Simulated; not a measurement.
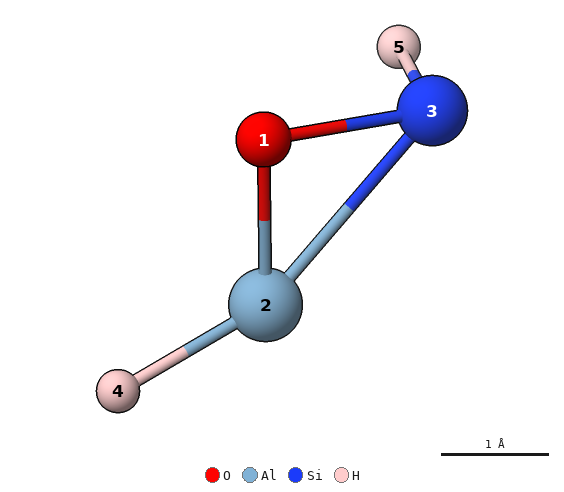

The view is orthographic, and the bar gives the scale. The species has charge −1 and is a spin singlet. The geometry was computed by an optimisation with PBE0-D4/def2-TZVPD. No frequency run is at hand to confirm it as a minimum.

Give an XYZ file in the frame of the picture: x to the right, y up, z towards the viewer, origin at the mean of the atomic positions.

```xyz
5
AlH2OSi
O   -0.30   0.56   0.79
Al  -0.28  -1.00  -0.03
Si   1.29   0.83   0.19
H   -1.67  -1.81   0.28
H    0.97   1.43  -1.23
```

Run time: the PBE0-D4/def2-TZVPD relaxation behind this (5 atoms in its input) took 36 s of wall time on 2 threads of Arm Neoverse V2. The host was shared, so the time is rough. The program was a development build.
